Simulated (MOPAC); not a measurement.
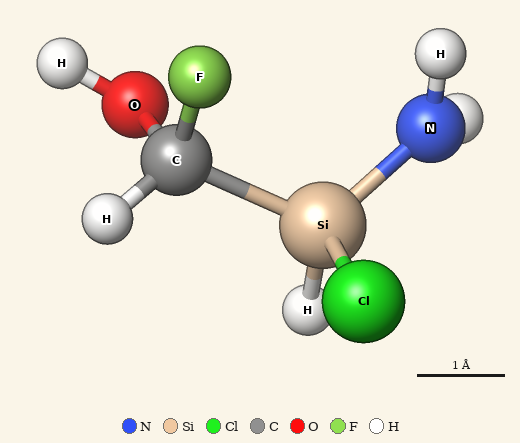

The structure as given in the input (ball-and-stick view, seen at a tilt).

**CH$_{5}$ClFNOSi: frequency calculation (part 1 of 3)**

The run: frequency calculation of CH$_{5}$ClFNOSi. Method and program: PM7, closed shell, dispersion built in (MOPAC 23.2.5).

The geometry was optimised with PM7.

### The input (mol.mop)
```
ISOTOPE FORCE THERMO(250,350,50) PM7 AUX(PRECISION=6) T=10M THREADS=1


N     -1.312942 1    -1.064251 1    -1.002706 1
Si     0.227106 1    -0.262142 1    -0.882472 1
Cl     0.370479 1     1.150338 1    -2.330187 1
C      0.507624 1     0.773055 1     0.688672 1
O      0.457550 1    -0.076748 1     1.795963 1
F     -0.580243 1     1.583572 1     0.752618 1
H     -1.414673 1    -2.058006 1    -0.854256 1
H     -2.164170 1    -0.574073 1    -0.748645 1
H      1.302417 1    -1.244797 1    -0.982370 1
H      1.440052 1     1.412922 1     0.742165 1
H      0.522715 1     0.403857 1     2.651317 1
```

Command:
```bash
mopac mol.mop
```

### Log
```
MOPAC v23.2.5
PM7 CALCULATION RESULTS

 *  PM7        - The PM7 Hamiltonian to be used
 *  FORCE      - FORCE CALCULATION SPECIFIED
 *  THREADS=1  - MULTI-THREADING NOT USED
 *  AUX        - OUTPUT AUXILIARY INFORMATION
 *  ISOTOPE    - SAVE THE FORCE MATRIX FOR USE LATER
 *  THERMO     - THERMODYNAMIC QUANTITIES TO BE CALCULATED
ISOTOPE FORCE THERMO(250,350,50) PM7 AUX(PRECISION=6) T=10M THREADS=1

   ATOM   CHEMICAL          X               Y               Z
  NUMBER   SYMBOL      (ANGSTROMS)     (ANGSTROMS)     (ANGSTROMS)

     1       N         -1.31294200  *  -1.06425100  *  -1.00270600  *
     2      Si          0.22710600  *  -0.26214200  *  -0.88247200  *
     3      Cl          0.37047900  *   1.15033800  *  -2.33018700  *
     4       C          0.50762400  *   0.77305500  *   0.68867200  *
     5       O          0.45755000  *  -0.07674800  *   1.79596300  *
     6       F         -0.58024300  *   1.58357200  *   0.75261800  *
     7       H         -1.41467300  *  -2.05800600  *  -0.85425600  *
     8       H         -2.16417000  *  -0.57407300  *  -0.74864500  *
     9       H          1.30241700  *  -1.24479700  *  -0.98237000  *
    10       H          1.44005200  *   1.41292200  *   0.74216500  *
    11       H          0.52271500  *   0.40385700  *   2.65131700  *

          CARTESIAN COORDINATES

    NO.       ATOM           X           Y           Z

     1         N         -1.3129     -1.0643     -1.0027
     2        Si          0.2271     -0.2621     -0.8825
     3        Cl          0.3705      1.1503     -2.3302
     4         C          0.5076      0.7731      0.6887
     5         O          0.4576     -0.0767      1.7960
     6         F         -0.5802      1.5836      0.7526
     7         H         -1.4147     -2.0580     -0.8543
     8         H         -2.1642     -0.5741     -0.7486
     9         H          1.3024     -1.2448     -0.9824
    10         H          1.4401      1.4129      0.7422
    11         H          0.5227      0.4039      2.6513

           Empirical Formula: C H5 N O Si Cl F  =    11 atoms

      MOLECULAR POINT GROUP   :   C1

      RHF CALCULATION, NO. OF DOUBLY OCCUPIED LEVELS = 19

          HEAT OF FORMATION =    -156.228627 KCALS/MOLE

          CARTESIAN COORDINATE DERIVATIVES

   NUMBER  ATOM         X            Y            Z

     1       N      0.061572     0.071714     0.083911
     2      Si     -0.101218    -0.068848     0.032197
     3      Cl     -0.052260    -0.112372    -0.047793
     4       C      0.044846     0.001285     0.084970
     5       O     -0.056061     0.131669    -0.038548
     6       F     -0.081025    -0.019631    -0.035646
     7       H      0.009731     0.026199     0.008131
     8       H     -0.002507    -0.024022    -0.054507
     9       H      0.061490     0.080048    -0.037105
    10       H      0.004713    -0.142416     0.016543
    11       H      0.110716     0.056372    -0.012152

 DIPOLE           X         Y         Z       TOTAL
 POINT-CHG.     0.839    -2.354    -1.115     2.736
 HYBRID        -0.945    -0.236     1.525     1.809
 SUM           -0.106    -2.590     0.410     2.624

          GRADIENT NORM =   0.37575

          MOLECULAR WEIGHT =  129.59

          ROTATIONAL CONSTANTS IN CM(-1)

          A =    0.10666816   B =    0.05345121   C =    0.04398029

           PRINCIPAL MOMENTS OF INERTIA IN UNITS OF 10**(-40)*GRAM-CM**2

          A =      262.4284   B =      523.7066   C =      636.4841

          ORIENTATION OF MOLECULE IN FORCE CALCULATION

    NO.       ATOM         X         Y         Z

     1          N      -1.9004   -0.1699   -0.7578
     2         Si      -0.1598   -0.1699   -0.7578
     3         Cl       0.5180    1.7412   -0.7578
     4          C       0.6740   -0.8696    0.8023
     5          O       0.3145   -2.2128    0.9342
     6          F       0.0894   -0.1933    1.8247
     7          H      -2.4381   -0.8338   -1.2964
     8          H      -2.4101    0.1169    0.0713
     9          H       0.3319   -0.9142   -1.9137
    10          H       1.7975   -0.7658    0.8945
    11          H       0.6528   -2.6206    1.7625

    FIRST DERIVATIVES WILL BE USED IN THE CALCULATION OF SECOND DERIVATIVES

          ESTIMATED TIME TO COMPLETE CALCULATION =        0.77 SECONDS

    FOR POINT-GROUP C1   THERE ARE   1 UNIQUE SYMMETRY FUNCTIONS.

 STEP:   1 TIME =     0.02 SECS, INTEGRAL =      0.02 TIME LEFT:    599.97
 STEP:   2 TIME =     0.02 SECS, INTEGRAL =      0.03 TIME LEFT:    599.96
 STEP:   3 TIME =     0.02 SECS, INTEGRAL =      0.05 TIME LEFT:    599.94
 STEP:   4 TIME =     0.02 SECS, INTEGRAL =      0.06 TIME LEFT:    599.93
 STEP:   5 TIME =     0.02 SECS, INTEGRAL =      0.08 TIME LEFT:    599.91
 STEP:   6 TIME =     0.02 SECS, INTEGRAL =      0.10 TIME LEFT:    599.89
 STEP:   7 TIME =     0.02 SECS, INTEGRAL =      0.11 TIME LEFT:    599.88
 STEP:   8 TIME =     0.02 SECS, INTEGRAL =      0.14 TIME LEFT:    599.85
 STEP:   9 TIME =     0.02 SECS, INTEGRAL =      0.15 TIME LEFT:    599.84
 STEP:  10 TIME =     0.02 SECS, INTEGRAL =      0.17 TIME LEFT:    599.82
 STEP:  11 TIME =     0.02 SECS, INTEGRAL =      0.19 TIME LEFT:    599.80
 STEP:  12 TIME =     0.02 SECS, INTEGRAL =      0.20 TIME LEFT:    599.79
 STEP:  13 TIME =     0.02 SECS, INTEGRAL =      0.22 TIME LEFT:    599.77
 STEP:  14 TIME =     0.02 SECS, INTEGRAL =      0.24 TIME LEFT:    599.75
 STEP:  15 TIME =     0.02 SECS, INTEGRAL =      0.25 TIME LEFT:    599.73
 STEP:  16 TIME =     0.02 SECS, INTEGRAL =      0.27 TIME LEFT:    599.72
 STEP:  17 TIME =     0.02 SECS, INTEGRAL =      0.29 TIME LEFT:    599.70
 STEP:  18 TIME =     0.02 SECS, INTEGRAL =      0.30 TIME LEFT:    599.68
 STEP:  19 TIME =     0.02 SECS, INTEGRAL =      0.32 TIME LEFT:    599.67
 STEP:  20 TIME =     0.02 SECS, INTEGRAL =      0.34 TIME LEFT:    599.65
 STEP:  21 TIME =     0.02 SECS, INTEGRAL =      0.35 TIME LEFT:    599.64
 STEP:  22 TIME =     0.01 SECS, INTEGRAL =      0.36 TIME LEFT:    599.62
 STEP:  23 TIME =     0.02 SECS, INTEGRAL =      0.38 TIME LEFT:    599.61
 STEP:  24 TIME =     0.02 SECS, INTEGRAL =      0.39 TIME LEFT:    599.59
 STEP:  25 TIME =     0.02 SECS, INTEGRAL =      0.41 TIME LEFT:    599.58
 STEP:  26 TIME =     0.02 SECS, INTEGRAL =      0.43 TIME LEFT:    599.56
 STEP:  27 TIME =     0.01 SECS, INTEGRAL =      0.44 TIME LEFT:    599.55
 STEP:  28 TIME =     0.02 SECS, INTEGRAL =      0.45 TIME LEFT:    599.54
 STEP:  29 TIME =     0.02 SECS, INTEGRAL =      0.47 TIME LEFT:    599.52
 STEP:  30 TIME =     0.02 SECS, INTEGRAL =      0.48 TIME LEFT:    599.50
 STEP:  31 TIME =     0.02 SECS, INTEGRAL =      0.50 TIME LEFT:    599.49
 STEP:  32 TIME =     0.02 SECS, INTEGRAL =      0.52 TIME LEFT:    599.47
 STEP:  33 TIME =     0.02 SECS, INTEGRAL =      0.54 TIME LEFT:    599.45

(To convert to Hartree/Bohr^2, multiply by (10^(-21) x N x a0^2)/(4.184 x 627.51) =  0.0642)

           FORCE MATRIX IN MILLIDYNES/ANGSTROM

                  N  1      Si  2      Cl  3       C  4       O  5       F  6
 ------------------------------------------------------------------------------
     N    1   9.608713
    Si    2   3.586390   8.824294
    Cl    3   0.352138   2.602446   3.182642
     C    4   0.303061   1.731879   0.286302  12.295634
     O    5   0.061433   0.451707   0.073545   4.412774   8.086032
     F    6   0.061859   0.572159   0.026966   6.674920   1.265606   8.305744
     H    7   3.814705   0.645416   0.067233   0.037917   0.015939   0.010337
     H    8   3.766183   0.649464   0.030621   0.043431   0.021037   0.024811
     H    9   0.271312   2.848200   0.204731   0.173750   0.016867   0.035903
     H   10   0.046853   0.394507   0.014471   3.051520   0.713702   0.826973
     H   11   0.033368   0.110254   0.018075   1.061572   3.863966   0.103965

                  H  7       H  8       H  9       H 10       H 11
 ------------------------------------------------------------------
     H    7   4.395561
     H    8   0.633403   4.353438
     H    9   0.028926   0.033379   3.080100
     H   10   0.007865   0.009328   0.012836   3.933940
     H   11   0.005854   0.010171   0.006914   0.076573   4.470758

          HEAT OF FORMATION =    -156.228627 KCALS/MOLE

          ZERO POINT ENERGY      40.185 KCAL/MOL

           NORMAL COORDINATE ANALYSIS (Total motion = 1 Angstrom)

   Root No.       1         2         3         4         5         6         7         8

                 1 A       2 A       3 A       4 A       5 A       6 A       7 A       8 A

                  31.7     121.1     147.4     179.1     220.7     271.1     304.3     348.8

           1    0.0167   -0.0404    0.0303    0.0248    0.0210   -0.0311    0.0123   -0.0017
           2   -0.0521    0.0182   -0.0742    0.0585    0.0570   -0.0524    0.0124    0.0089
           3   -0.0486   -0.0096    0.1297    0.0158    0.0019   -0.0194    0.0081   -0.0242
           4    0.0176   -0.0450    0.0277    0.0355    0.0146   -0.0236    0.0141   -0.0049
           5   -0.0070   -0.0212    0.0068   -0.0131   -0.0033    0.0496   -0.0105   -0.0036
           6   -0.0173   -0.0368   -0.0122   -0.0047    0.0008    0.0205   -0.0201    0.0965
           7   -0.0329    0.0276    0.0167   -0.0323   -0.0255    0.0315   -0.0055   -0.0055
           8    0.0096   -0.0413    0.0154    0.0019    0.0208    0.0374   -0.0066   -0.0122
           9    0.0447    0.0773   -0.0003    0.0049   -0.0182   -0.0159    0.0049   -0.0081
          10    0.0106    0.0025    0.0006    0.0172   -0.0055   -0.0118   -0.0064    0.0497
          11   -0.0316    0.0156   -0.0053   -0.0274   -0.0446   -0.0496    0.0123   -0.0200
          12   -0.0246   -0.0478   -0.0127   -0.0024   -0.0020   -0.0210   -0.0023    0.0130
          13   -0.1150    0.0786   -0.0409   -0.0022    0.0133    0.0044   -0.0478   -0.0075
          14    0.0073    0.0086    0.0051   -0.0206   -0.0450   -0.0482    0.0292   -0.0076
          15    0.0338    0.0523   -0.0206    0.0174    0.0665    0.0695    0.0242   -0.0523
          16    0.1132   -0.0196   -0.0596   -0.0230    0.0007   -0.0038   -0.0087   -0.0110
          17    0.0580    0.0636    0.0238    0.0055   -0.0191   -0.0209   -0.0059    0.0473
          18   -0.0255   -0.0896   -0.0634   -0.0452   -0.0151   -0.0342    0.0103   -0.0648
          19    0.0459   -0.0764    0.0068    0.0095   -0.0272    0.0538   -0.0034    0.0414
          20   -0.0633    0.0951    0.0447   -0.1478    0.3085   -0.2394    0.0038    0.0604
          21   -0.0644   -0.0660    0.0103    0.2798   -0.2538    0.1191    0.0332   -0.1310
          22   -0.0020   -0.0308    0.0796    0.0831    0.0114   -0.0588    0.0524   -0.0926
          23   -0.0867    0.0003   -0.2593    0.2662   -0.1399    0.0108   -0.0219   -0.0142
          24   -0.0477    0.0015    0.2227   -0.0150    0.0610   -0.0566    0.0484   -0.0764
          25    0.0548   -0.0764   -0.0019   -0.0037    0.0176   -0.0180    0.0115    0.0079
          26    0.0358    0.0140    0.0679   -0.0444    0.0386    0.0642   -0.0056   -0.0205
          27   -0.0290   -0.0713   -0.0623    0.0003   -0.0242    0.0091   -0.0223    0.1076
          28    0.0237    0.0000   -0.0057    0.0132   -0.0034   -0.0099   -0.0097    0.0438
          29   -0.1367    0.0763   -0.0245   -0.0378   -0.0376   -0.0433    0.0364   -0.0446
          30   -0.0697   -0.0713    0.0523    0.0384   -0.0177   -0.0483   -0.0122    0.0698
          31   -0.1218    0.1185   -0.0962   -0.0388    0.0419    0.1549    0.5772    0.0859
          32    0.0020    0.0867    0.0031   -0.0015    0.0065   -0.0135   -0.1599   -0.1088
          33    0.0340    0.0750    0.0011    0.0421    0.0816    0.0272   -0.3236   -0.1412

   Root No.       9        10        11        12        13        14        15        16

                 9 A      10 A      11 A      12 A      13 A      14 A      15 A      16 A

                 478.1     520.5     573.5     663.2     702.0     740.8     914.5     954.3

           1    0.0393    0.0005    0.0672   -0.0248    0.0094   -0.0248    0.1766    0.0216
           2   -0.0645    0.0023   -0.0289   -0.0030    0.0080    0.0006    0.0128    0.0373
           3    0.0374    0.0049    0.0298   -0.0053   -0.0075   -0.0002   -0.0365    0.0495
           4   -0.0202    0.0086    0.0166   -0.0089    0.0030   -0.0184   -0.1093   -0.0184
           5   -0.0273   -0.0109    0.1127    0.0169   -0.0373    0.0067   -0.0006   -0.0143
           6   -0.0070   -0.0188    0.0025   -0.0323    0.0371   -0.0132    0.0011   -0.0202
           7    0.0088    0.0042   -0.0300   -0.0017    0.0025    0.0017    0.0010    0.0001
           8    0.0327    0.0165   -0.0883   -0.0080   -0.0001   -0.0043    0.0034    0.0019
           9    0.0006   -0.0002   -0.0020   -0.0030   -0.0066   -0.0012   -0.0006    0.0004
          10   -0.0026   -0.1381   -0.0486    0.0769   -0.0392    0.0253    0.0230    0.0024
          11   -0.0032   -0.0420    0.0010   -0.0267    0.0159   -0.0073   -0.0063    0.0018
          12    0.0011    0.0507   -0.0263    0.0788   -0.0371    0.0169    0.0171    0.0048
          13   -0.0064    0.0508    0.0069    0.0004    0.0010   -0.0003    0.0007   -0.0006
          14   -0.0040   -0.1194   -0.0127   -0.0139    0.0125    0.0002   -0.0038   -0.0027
          15    0.0002   -0.0607    0.0034    0.0019   -0.0036    0.0021    0.0019    0.0013
          16   -0.0003    0.0192    0.0033   -0.0066    0.0018   -0.0001   -0.0031    0.0003
          17    0.0007    0.1237    0.0050    0.0159   -0.0037   -0.0025    0.0032    0.0003
          18   -0.0011    0.0414    0.0046    0.0114    0.0039   -0.0082    0.0006    0.0003
          19   -0.1270   -0.0101    0.0426   -0.0333   -0.0042   -0.1289    0.0932    0.3471
          20    0.2200   -0.0397    0.0979    0.0146   -0.0323    0.0457   -0.0562   -0.1448
          21   -0.1119    0.0656   -0.0831   -0.0151    0.0540    0.0585    0.1006   -0.0964
          22   -0.0673    0.0578   -0.0308   -0.0354    0.0320    0.0816    0.3267   -0.3017
          23    0.4228   -0.0344    0.1821    0.0338    0.0409    0.0156   -0.1026   -0.0456
          24   -0.2152    0.0576   -0.1164   -0.0283    0.0006    0.0708    0.1398   -0.1461
          25    0.0108    0.0590    0.0555   -0.1029    0.1105    0.5437   -0.0684    0.1431
          26   -0.0278   -0.0142    0.1328    0.2353    0.5023    0.0702    0.0051    0.0282
          27    0.0066    0.0075   -0.0002   -0.2110   -0.2657    0.1878    0.0136    0.0231
          28   -0.0037   -0.1205   -0.0409    0.0575   -0.0295    0.0203    0.0127   -0.0004
          29   -0.0034   -0.0363    0.0019   -0.0682    0.0436   -0.0130   -0.0039    0.0036
          30   -0.0008   -0.0078   -0.0618    0.1971   -0.0802    0.0240    0.0127    0.0041
          31    0.0329    0.0963    0.0414   -0.0294    0.0056   -0.0151   -0.0335   -0.0018
          32   -0.0140   -0.1197    0.0452   -0.1236    0.0573   -0.0285   -0.0501   -0.0117
          33   -0.0218   -0.0795    0.0200   -0.0470    0.0200   -0.0081   -0.0138   -0.0050

   Root No.      17        18        19        20        21        22        23        24

                17 A      18 A      19 A      20 A      21 A      22 A      23 A      24 A

                1115.0    1156.8    1216.7    1297.3    1350.9    1597.8    2302.7    2593.1
```

Run time: the MOPAC run behind this (11 atoms in its input) took 0.58 s on one thread of Arm Neoverse N1. The host was shared, so the time is rough.
